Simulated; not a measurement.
# C5H12S (butyl methyl sulfide) at CAM-B3LYP/6-31G(d) (spherical functions)

Aim: the vertical ionisation energy of C5H12S (butyl methyl sulfide) at CAM-B3LYP/6-31G* (spherical functions), from 2 runs. 

The calculation is run with an electronic-structure code.

36 further runs of the same task are left out: 36 set aside as unsound or not needed. Runs told in other sessions of the task aren't counted.

### 1 The system as given

C5H12S has 18 atoms, charge 0, and is taken as a singlet. SMILES: `CCCCSC`. Geometry: relaxed at PBE0-D4/def2-TZVP. This is one conformer, not always the lowest.

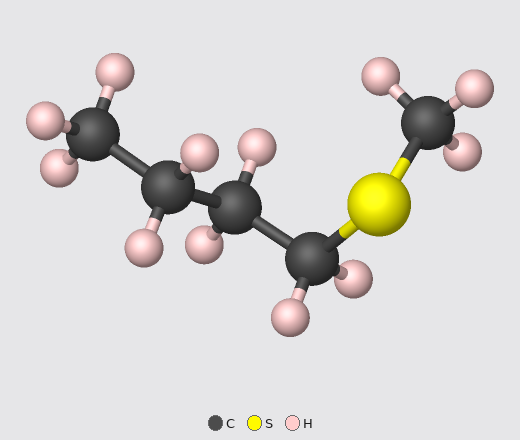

Viewed from a chosen angle; carbon dark grey, sulfur yellow, hydrogen pink.

### 2 A single-point energy at CAM-B3LYP/6-31G(d) (spherical functions)

Input file job.yaml:

```yaml
crystal:
  periodic: [false, false, false]
  atoms:
    - {symbol: C, position_ang: [1.055610, -0.480550, 2.329440]}
    - {symbol: C, position_ang: [1.168940, -0.245100, 0.833860]}
    - {symbol: C, position_ang: [-0.016890, -0.796250, 0.061620]}
    - {symbol: C, position_ang: [0.050040, -0.549800, -1.436940]}
    - {symbol: S, position_ang: [-0.003860, 1.182010, -1.948900]}
    - {symbol: C, position_ang: [-1.707260, 1.585930, -1.546440]}
    - {symbol: H, position_ang: [0.163220, 0.003200, 2.737010]}
    - {symbol: H, position_ang: [0.985000, -1.547380, 2.560830]}
    - {symbol: H, position_ang: [1.920660, -0.081950, 2.864070]}
    - {symbol: H, position_ang: [1.260600, 0.825700, 0.628330]}
    - {symbol: H, position_ang: [2.088100, -0.707590, 0.454690]}
    - {symbol: H, position_ang: [-0.086610, -1.879390, 0.223800]}
    - {symbol: H, position_ang: [-0.945540, -0.375800, 0.464140]}
    - {symbol: H, position_ang: [0.995160, -0.925740, -1.840160]}
    - {symbol: H, position_ang: [-0.752230, -1.082490, -1.955840]}
    - {symbol: H, position_ang: [-1.879100, 2.606020, -1.891400]}
    - {symbol: H, position_ang: [-1.895560, 1.548880, -0.472570]}
    - {symbol: H, position_ang: [-2.400270, 0.920270, -2.065500]}
basis:
  gaussian: {orbitals: 6-31G_st_-spherical.json}
hamiltonian: {xc: {name: CAM-B3LYP}}
output: {orbitals: {seedname: orbitals}}
magnetization: {spin_polarized: false, initial_magnetization: 0}
accuracy: high
```

The basis set 6-31G* is read from a file made from the Basis Set Exchange's data (not shown).

The run is started by

```sh
$ dft run job.yaml --threads 1 --pin off --max-ram 3480MiB --events-out events.jsonl --progress --plain --runs-dir runs
```

The program printed:

```text
Warning: RAYON_NUM_THREADS=1 ignored (pool sized by the plan → 1); use --threads N
Functional definition: CAM-B3LYP
  name "CAM-B3LYP"
  parameter alpha = 0.19
  parameter beta = 0.46
  parameter omega = 0.33/bohr
  parameter ac = 0.81
  exchange = (1 - alpha - beta)*b88_x + beta*b88_x_sr(omega) + alpha*exact_x + beta*exact_x_lr(omega)
  correlation = (1 - ac)*vwn5_c + ac*lyp_c
2890 factors; integrals over basis functions are off by at most 8.1e-9 eV
565 factors; integrals over basis functions are off by at most 2.1e-9 eV
mean field evaluation 1: about -16207.2839 eV, gradient 4.6e1 eV
mean field evaluation 2: about -16208.6058 eV, gradient 4.0e1 eV
mean field evaluation 4: about -16212.4174 eV, gradient 9.6e-1 eV
mean field evaluation 8: about -16212.7642 eV, gradient 1.5e-1 eV
mean field evaluation 16: about -16212.7642 eV, gradient 5.3e-5 eV
mean field -16212.76422333 eV, -595.8080958010 hartree, gradient 5.2e-8 eV, S^2 0.000000; 0 other end points of the search recorded, 0 dependent functions left out
reference -16212.76424446 eV, -595.8080965777 hartree; 29, 29 occupied and 83, 83 virtual orbitals, 2890 factors
Total energy: -16212.76424446 eV, -595.8080965777 hartree
```

Run time: 20 s. Hardware: 1 thread of Arm Neoverse V1, shared host; peak memory 0.59 GiB.

### 3 The doublet cation at the same level

Input file input.yaml:

```yaml
crystal:
  periodic: [false, false, false]
  atoms:
    - {symbol: C, position_ang: [1.055610, -0.480550, 2.329440]}
    - {symbol: C, position_ang: [1.168940, -0.245100, 0.833860]}
    - {symbol: C, position_ang: [-0.016890, -0.796250, 0.061620]}
    - {symbol: C, position_ang: [0.050040, -0.549800, -1.436940]}
    - {symbol: S, position_ang: [-0.003860, 1.182010, -1.948900]}
    - {symbol: C, position_ang: [-1.707260, 1.585930, -1.546440]}
    - {symbol: H, position_ang: [0.163220, 0.003200, 2.737010]}
    - {symbol: H, position_ang: [0.985000, -1.547380, 2.560830]}
    - {symbol: H, position_ang: [1.920660, -0.081950, 2.864070]}
    - {symbol: H, position_ang: [1.260600, 0.825700, 0.628330]}
    - {symbol: H, position_ang: [2.088100, -0.707590, 0.454690]}
    - {symbol: H, position_ang: [-0.086610, -1.879390, 0.223800]}
    - {symbol: H, position_ang: [-0.945540, -0.375800, 0.464140]}
    - {symbol: H, position_ang: [0.995160, -0.925740, -1.840160]}
    - {symbol: H, position_ang: [-0.752230, -1.082490, -1.955840]}
    - {symbol: H, position_ang: [-1.879100, 2.606020, -1.891400]}
    - {symbol: H, position_ang: [-1.895560, 1.548880, -0.472570]}
    - {symbol: H, position_ang: [-2.400270, 0.920270, -2.065500]}
basis:
  gaussian:
    orbitals: 6-31G_st_-spherical.json
output: {orbitals: {seedname: orbitals}}
total_charge: 1
magnetization:
  spin_polarized: true
  initial_magnetization: 1
accuracy: high
hamiltonian:
  xc: {name: CAM-B3LYP}
```

The basis set 6-31G* is read from a file made from the Basis Set Exchange's data (not shown).

The run is started by

```sh
$ dft run input.yaml --threads 1 --pin off --max-ram 3480MiB --events-out events.jsonl --progress --plain --runs-dir runs
```

The program printed, cut to the lines that bear on the results:

```text
Warning: RAYON_NUM_THREADS=1 ignored (pool sized by the plan → 1); use --threads N
Functional definition: CAM-B3LYP
  name "CAM-B3LYP"
[...]
2890 factors; integrals over basis functions are off by at most 8.1e-9 eV
564 factors; integrals over basis functions are off by at most 2.1e-9 eV
[...]
mean field -16204.37727173 eV, -595.4998810147 hartree, gradient 5.0e-8 eV, S^2 0.753999; 0 other end points of the search recorded, 0 dependent functions left out
reference -16204.37729208 eV, -595.4998817627 hartree; 29, 28 occupied and 83, 84 virtual orbitals, 2890 factors
Total energy: -16204.37729208 eV, -595.4998817627 hartree
```

Run time: 39 s. Hardware: 1 thread of Arm Neoverse V1, shared host; peak memory 0.84 GiB.

### 4 Summary of results

Level: CAM-B3LYP/6-31G* (spherical functions).

| quantity | value |
| --- | --- |
| singlet C5H12S: total energy | -595.80810 Eh |
| singlet C5H12S: HOMO energy | -7.41 eV |
| singlet C5H12S: LUMO energy | 2.86 eV |
| singlet C5H12S: HOMO–LUMO gap | 10.27 eV |
| doublet cation: total energy | -595.49988 Eh |
| doublet cation: HOMO energy (highest over α and β) | -14.53 eV |
| doublet cation: LUMO energy (lowest over α and β) | -9.34 eV |
| doublet cation: ⟨S²⟩ | 0.754 |
| vertical ionisation energy (to the doublet cation) | 8.387 eV |

What this shows: Removing an electron at fixed nuclei costs 8.39 eV (809 kJ/mol). The negative HOMO energy of the first species, 7.41 eV, lies 0.98 eV below that difference.
